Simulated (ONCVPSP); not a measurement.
**Pt: pseudopotential generation**

System: platinum (Pt, Z = 78), core [Kr] 4d10 4f14, reference valence 5s2 5p6 5d9 (an ion of charge +1), valence charge 18.
Method: ONCV potential, LDA (Perdew-Zunger), non-relativistic, made with ONCVPSP 4.0.1.

## Input file
```
# ATOM AND REFERENCE CONFIGURATION
# atsym  z   nc   nv     iexc    psfile
  Pt 78.00   10    3        3      upf
#
#   n    l    f
    1    0    2.00
    2    0    2.00
    2    1    6.00
    3    0    2.00
    3    1    6.00
    3    2   10.00
    4    0    2.00
    4    1    6.00
    4    2   10.00
    4    3   14.00
    5    0    2.00
    5    1    6.00
    5    2    9.00
#
# PSEUDOPOTENTIAL AND OPTIMIZATION
# lmax
    3
#
#   l,   rc,      ep,       ncon, nbas, qcut
    0    1.20    0.00    5    8    4.70
    1    1.10    0.00    4    8    7.90
    2    2.25    0.00    4    9    6.30
    3    1.90    0.44    3    6    6.10
#
# LOCAL POTENTIAL
# lloc, lpopt,  rc(5),   dvloc0
    4    2    0.75    2.00
#
# VANDERBILT-KLEINMAN-BYLANDER PROJECTORs
# l, nproj, debl
    0    1    1.00
    1    1    0.90
    2    1    1.80
    3    2    0.50
#
# MODEL CORE CHARGE
# icmod, fcfact, rcfact
    3    2.75    1.70
#
# LOG DERIVATIVE ANALYSIS
# epsh1, epsh2, depsh
   -5.00    5.00    0.04
#
# OUTPUT GRID
# rlmax, drl
    6.00    0.01
#
# TEST CONFIGURATIONS
# ncnf
    4
# nvcnf
#   n    l    f
    4
    5    0    2.00
    5    1    6.00
    5    2    9.00
    6    0    1.00
#
    3
    5    0    2.00
    5    1    6.00
    5    2    8.00
#
    3
    5    0    2.00
    5    1    6.00
    5    2    7.00
#
    4
    5    0    2.00
    5    1    5.00
    5    2    9.00
    6    0    1.00
#
```

The log's header says scalar-relativistic, as this program prints it for non-relativistic runs too.

Hardware: 1 CPU thread, shared host.

Run as:
```bash
oncvpspnr.x < Pt.dat > Pt.out
```

## Log (extracts)
```
ONCVPSP  (Optimized Norm-Conservinng Vanderbilt PSeudopotential)
scalar-relativistic version 4.0.1

#   n    l    f        energy (Ha)
    1    0    2.00    -2.6133758E+03
    2    0    2.00    -4.3513789E+02
    2    1    6.00    -4.1824088E+02
    3    0    2.00    -1.0155532E+02
    3    1    6.00    -9.3589637E+01
    3    2   10.00    -7.8680639E+01
    4    0    2.00    -2.1391228E+01
    4    1    6.00    -1.7977878E+01
    4    2   10.00    -1.1699998E+01
    4    3   14.00    -3.3185898E+00
    5    0    2.00    -3.2325241E+00
    5    1    6.00    -2.1669601E+00
    5    2    9.00    -5.5339619E-01

Reference configufation results
  iterations    26
  all-electron total energy (Ha)   -1.73262662D+04

Begin loop to  construct optimized pseudo wave functions
and semi-local pseudopoentials for all angular momenta

Calculating optimized projector #   1

 for l=   0

    Fraction of norm inside rc  0.700581
    Optimizing pswf for qcut=   4.70 a_B^-1,  ecut=  11.02 Ha
    Residual kinetic energy error=  2.42D-01 Ha

    Energy error per electron        Cutoff
         Ha          eV             Ha
         0.01000     0.27211       87.23
         0.00100     0.02721      109.86
         0.00010     0.00272      124.22
         0.00001     0.00027      139.55

Calculating optimized projector #   1

 for l=   1

    Fraction of norm inside rc  0.483942
    Optimizing pswf for qcut=   7.91 a_B^-1,  ecut=  31.31 Ha
    Residual kinetic energy error=  3.36D-03 Ha

    Energy error per electron        Cutoff
         Ha          eV             Ha
         0.01000     0.27211       26.93
         0.00100     0.02721       54.55
         0.00010     0.00272      153.12
         0.00001     0.00027      176.68

Calculating optimized projector #   1

 for l=   2

    Fraction of norm inside rc  0.841773
    Optimizing pswf for qcut=   6.29 a_B^-1,  ecut=  19.79 Ha
    Residual kinetic energy error=  8.23D-06 Ha

    Energy error per electron        Cutoff
         Ha          eV             Ha
         0.01000     0.27211       12.47
         0.00100     0.02721       15.33
         0.00010     0.00272       17.52
         0.00001     0.00027       20.40

   Wellstate for l =  3  n =  5
     eigenvalue =   0.4400
     asymptotic potential =   0.9400
     half-point radius =  4.3064

   Wellstate for l =  3  n =  6
     eigenvalue =   0.9400
     asymptotic potential =   1.4400
     half-point radius =  5.1344

Calculating optimized projector #   1

 for l=   3

    Fraction of norm inside rc  0.091820
    Optimizing pswf for qcut=   6.10 a_B^-1,  ecut=  18.60 Ha
    Residual kinetic energy error=  3.20D-05 Ha

    Energy error per electron        Cutoff
         Ha          eV             Ha
         0.01000     0.27211        8.18
         0.00100     0.02721       13.02
         0.00010     0.00272       16.71
         0.00001     0.00027       32.65

Calculating optimized projector #   2

 for l=   3

    Fraction of norm inside rc  0.149889
    Optimizing pswf for qcut=   6.10 a_B^-1,  ecut=  18.60 Ha
    Residual kinetic energy error=  1.26D-04 Ha

    Energy error per electron        Cutoff
         Ha          eV             Ha
         0.01000     0.27211       10.70
         0.00100     0.02721       15.27
         0.00010     0.00272       19.15
         0.00001     0.00027       30.73

Construct Vanderbilt / Kleinmman-Bylander projectors

B matrix Hermiticity error, ll=   3
   1   2    1.5952E-11

  Orthonormal projector coefficients  1.2033E+01  3.1366E+00

Model core correction analysis
  based on d2Exc/dn_idn_j

d2excae - all-electron derivatives

   -2.440350D-02   -2.270026D-02   -1.448063D-02
   -2.270061D-02   -2.189542D-02   -1.559745D-02
   -1.448104D-02   -1.559724D-02   -1.662658D-02

d2excps - pseudofunction derivatives with no core correction

   -3.603537D-02   -3.169317D-02   -1.762604D-02
   -3.169338D-02   -2.928108D-02   -1.835183D-02
   -1.762591D-02   -1.835167D-02   -1.826417D-02

rms 2nd derivative error    6.576303E-03

rmatch, rhocmatch    0.8262   16.5770

Teter function model core charge with specified parameters

d2excps - pseudofunction derivatives with core correction

   -2.401096D-02   -2.213371D-02   -1.344878D-02
   -2.213375D-02   -2.116248D-02   -1.455403D-02
   -1.344909D-02   -1.455445D-02   -1.607439D-02

rms 2nd derivative error    8.126963E-04

Pseudoatom total energy -116.189200

Diagnostic tests using Vanderbilt-Kleinman-Bylander pseudopotentials
  1 or more projectors used as specified by nproj input data

   l    rcore       rmatch      e in        delta e   norm test  slope test

   0   1.2044153   1.2409840  -3.2325241   0.0000000   1.0000000   1.0000000

   1   1.1010488   1.1344790  -2.1669601   0.0000000   1.0000000   1.0000000

   2   2.2571698   2.3257024  -0.5533962  -0.0000002   0.9999999   0.9999996

   3   1.9090653   1.9670286   0.4400000  -0.0000895   0.9999688   0.9999688
   3   1.9090653   1.9670286   0.9400000  -0.0000590   0.9999705   0.9999705

 Testing for bound ghosts
   n   l    E NL Schr. Eq   E Basis Diag.   E Cutoff

       0                       -5.190308    129.85  WARNING - GHOST(-)
   1   0       -3.232524       -3.232329    129.85

   2   1       -2.166960       -2.164936    182.62

   3   2       -0.553396       -0.553300     67.78

   4   3       -0.032395        0.281436     58.38

 Testing for highly-localized positive-energy ghosts
       l    <radius>/rc     E Basis Diag.   E Cutoff

       3        0.867258       30.408226     58.38  WARNING - GHOST(+)

Test configuration 0

   n   l     f        eae           eps        diff
   1   0  2.0000-2613.37577641
   2   0  2.0000 -435.13788707
   2   1  6.0000 -418.24087635
   3   0  2.0000 -101.55531699
   3   1  6.0000  -93.58963672
   3   2 10.0000  -78.68063918
   4   0  2.0000  -21.39122823
   4   1  6.0000  -17.97787832
   4   2 10.0000  -11.69999842
   4   3 14.0000   -3.31858983
   5   0  2.0000   -3.23252407   -3.23252407    0.00D+00
   5   1  6.0000   -2.16696012   -2.16696012    0.00D+00
   5   2  9.0000   -0.55339619   -0.55339639   -2.00D-07

    Total energies and differences
      AE_ref= -1.73262662D+04  AE_tst= -1.73262662D+04  dif=  0.00D+00
      PS_ref= -1.16189200D+02  PS_tst= -1.16189200D+02  dif=  5.26D-13
      PSP excitation error= -5.26D-13

Test configuration 1

psatom: WARNING lschvkbb convergence error n,l,iter=   2   0   2
ea(ii),et,emin,emax -3.956670E-01 -4.352337E-01 -4.352337E-01 -4.352337E-01
run_config: WARNING for fully non-local PS atom, stg. 2
 WARNING no output for configuration 2

Test configuration 2

   n   l     f        eae           eps        diff
   1   0  2.0000-2613.85874074
   2   0  2.0000 -435.62234759
   2   1  6.0000 -418.72529582
   3   0  2.0000 -102.03846780
   3   1  6.0000  -94.07283249
   3   2 10.0000  -79.16416608
   4   0  2.0000  -21.87369237
   4   1  6.0000  -18.46033635
   4   2 10.0000  -12.18246060
   4   3 14.0000   -3.80066074
   5   0  2.0000   -3.70522963   -3.70537470   -1.45D-04
   5   1  6.0000   -2.63444139   -2.63479519   -3.54D-04
   5   2  8.0000   -0.98863598   -0.98856605    6.99D-05

    Total energies and differences
      AE_ref= -1.73262662D+04  AE_tst= -1.73254996D+04  dif=  7.67D-01
      PS_ref= -1.16189200D+02  PS_tst= -1.15422584D+02  dif=  7.67D-01
      PSP excitation error=  4.36D-06

Test configuration 3

   n   l     f        eae           eps        diff
   1   0  2.0000-2614.40435526
   2   0  2.0000 -436.16979171
   2   1  6.0000 -419.27278930
   3   0  2.0000 -102.58305581
   3   1  6.0000  -94.61753926
   3   2 10.0000  -79.70951651
   4   0  2.0000  -22.41650531
   4   1  6.0000  -19.00312263
   4   2 10.0000  -12.72520687
   4   3 14.0000   -4.34260491
   5   0  2.0000   -4.23083449   -4.23081085    2.36D-05
   5   1  6.0000   -3.15274308   -3.15323429   -4.91D-04
   5   2  7.0000   -1.47080359   -1.47009911    7.04D-04

    Total energies and differences
      AE_ref= -1.73262662D+04  AE_tst= -1.73242734D+04  dif=  1.99D+00
      PS_ref= -1.16189200D+02  PS_tst= -1.14196688D+02  dif=  1.99D+00
      PSP excitation error=  3.26D-04

Test configuration 4

psatom: WARNING lschvkbb convergence error n,l,iter=   2   0   2
ea(ii),et,emin,emax -7.234001E-01 -7.957401E-01 -7.957401E-01 -7.957401E-01
run_config: WARNING for fully non-local PS atom, stg. 2
 WARNING no output for configuration 5
```

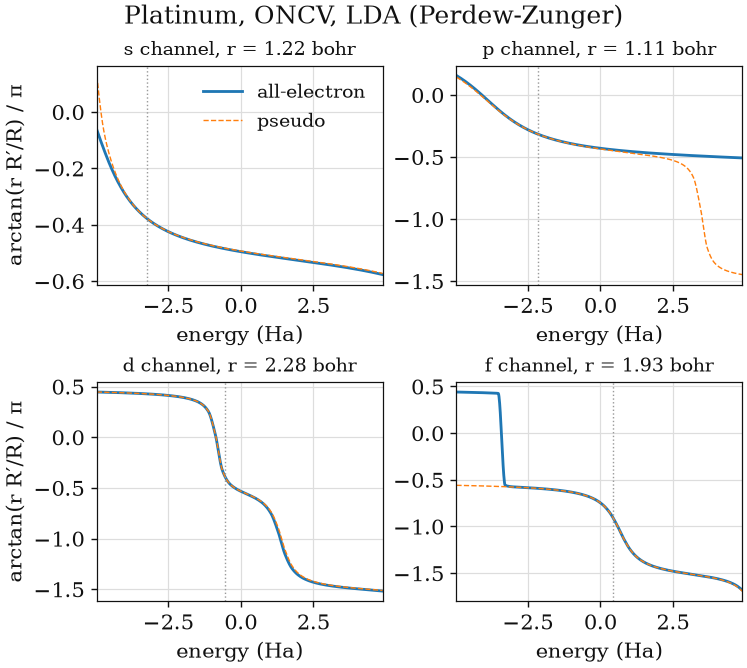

*Unwrapped phase arctan(r R′/R) in units of π against energy, all-electron (solid) and pseudo (dashed); the pseudo phase is matched to the all-electron one at the reference energy. Here R(r) is the radial function. A near-vertical step is a level narrower than the spacing of the points behind the curves. The dotted line marks the reference energy of the channel.*

- Ghost states: Going away from the reference energies, the phases part by more than π/2 in: p at about 3.5 Ha (above its reference energy, pseudo phase lower); f at about -3.4 Ha (below its reference energy, pseudo phase lower, at the 4f core level, which only the all-electron atom has). Such a step is either a state that only one of the two atoms has or an ordinary level shifted in energy. The separate test gives: GHOST(-) flagged for s at -141.2 eV; no localised positive-energy state flagged (flags above 300 eV left out). The bound ghosts lie below the range of the plot.
- Range over which the phases agree within 0.05 rad: s: from about -4.3 Ha upwards; p: up to about 1.3 Ha; d: up to about 1.0 Ha; f: between about -3.3 and 4.9 Ha.

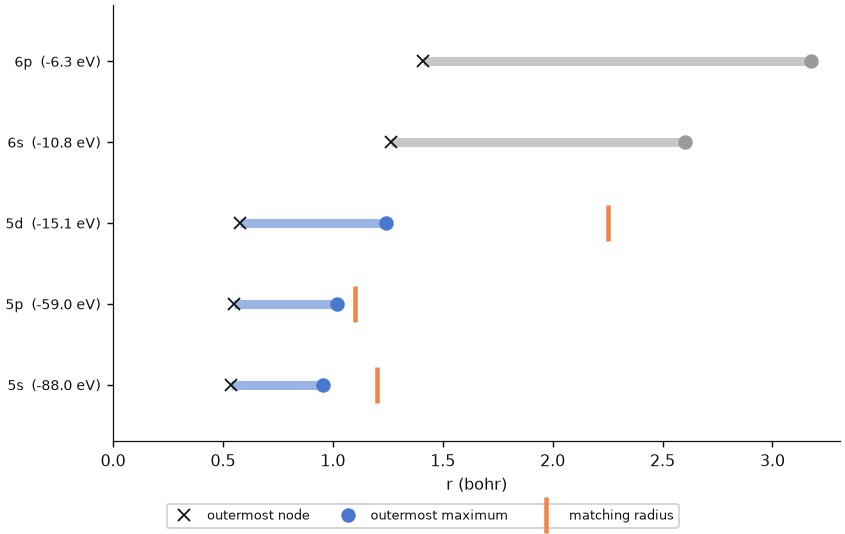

*Outer shells of the all-electron reference atom: each bar runs from the outermost node (or the nucleus) to the outermost maximum of u(r); the tick is the radius chosen for the pseudo-wave. Shells without a tick have no pseudo-wave of their own. Levels, nodes and maxima are from ld1.x, non-relativistic.*

- Radii against the shells: 5s: 1.20 bohr, outside the maximum; 5p: 1.10 bohr, outside the maximum; 5d: 2.25 bohr, outside the maximum.

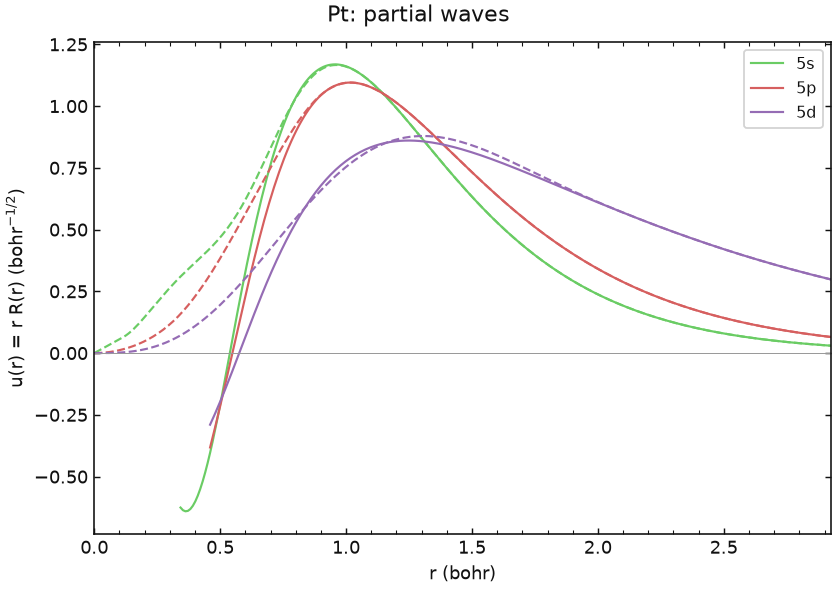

*Pseudo-waves (dashed) against the all-electron radial functions (solid). The innermost oscillations of some all-electron curves aren't drawn. Reference configuration 5s2 5p6 5d9.*

- Matching radii: 5s at 1.20 bohr; 5p at 1.10 bohr; 5d at 2.25 bohr. The curves merge smoothly, so the plot gives these only roughly.
- Nodes of the pseudo-waves: 5s has no node; 5p has no node; 5d has no node.
- Cutoffs needed: 110 Ha (loose) and 153 Ha (tight), as the cutoffs at which the residual kinetic energy of the hardest occupied pseudo-wave falls to 1 and 0.1 mHa per electron. The potential isn't sound: its ghost test gives GHOST(-) flagged for s at -141.2 eV; no localised positive-energy state flagged (flags above 300 eV left out).

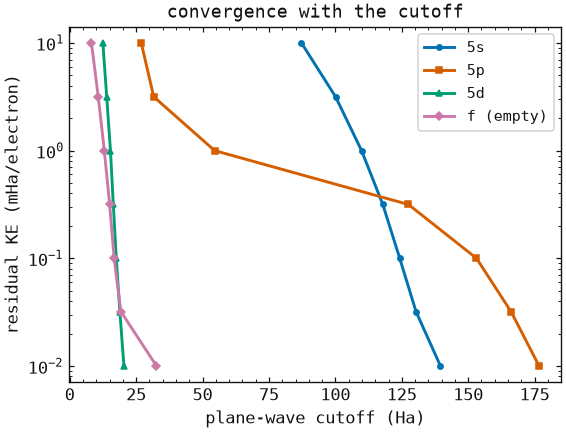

*Residual kinetic energy of the pseudo-waves (the first of each channel, and further valence shells) beyond the plane-wave cutoff, as the generator prints it.*

- Hardest wave at 1 mHa per electron: 5s, with rc = 1.20 bohr and qcut = 4.7 1/bohr. The optimisation minimises, but can't always remove, the kinetic energy above qcut²/2 = 11.0 Ha, and a larger rc would as a rule soften the wave at some cost in transferability.
- Cutoffs for 1 mHa per electron: 5s: 110 Ha; 5p: 55 Ha; 5d: 15 Ha; f (empty): 13 Ha.
- Cutoffs for the occupied states: 110 Ha for 1 mHa and 153 Ha for 0.1 mHa per electron. The first is set by 5s.

## Summary

- outcome: generated, with a ghost state
- cutoffs needed: 110 Ha and 153 Ha (the cutoffs at which the residual kinetic energy of the hardest occupied pseudo-wave falls to 1 and 0.1 mHa per electron)
- ghost test: GHOST(-) flagged for s at -141.2 eV; no localised positive-energy state flagged (flags above 300 eV left out)
- configuration tests: 2 of 4 tests not solved
- rms error of d²Exc/dni dnj: 6.58 mHa without and 0.81 mHa with the model core
- largest excitation error among the tests solved: +8.9 meV (all-electron minus pseudo) for 5s2 5p6 5d7
- range over which the phases arctan(r R′/R) at the test radius agree within 0.05 rad (a looser test near the poles than one of phase shifts): s: from about -4.3 Ha upwards; p: up to about 1.3 Ha; d: up to about 1.0 Ha; f: between about -3.3 and 4.9 Ha
- wall time: 2.1 s

## Notes

The potential has a bound ghost state, so it can't be used as it stands. The scattering phases part by more than π/2 and stay apart in p from about 3.5 Ha: a level there is either far displaced or one that only the pseudo-atom has. Warnings of the program, in the generation or the tests: psatom: WARNING lschvkbb convergence error n,l,iter= 2 0 2.
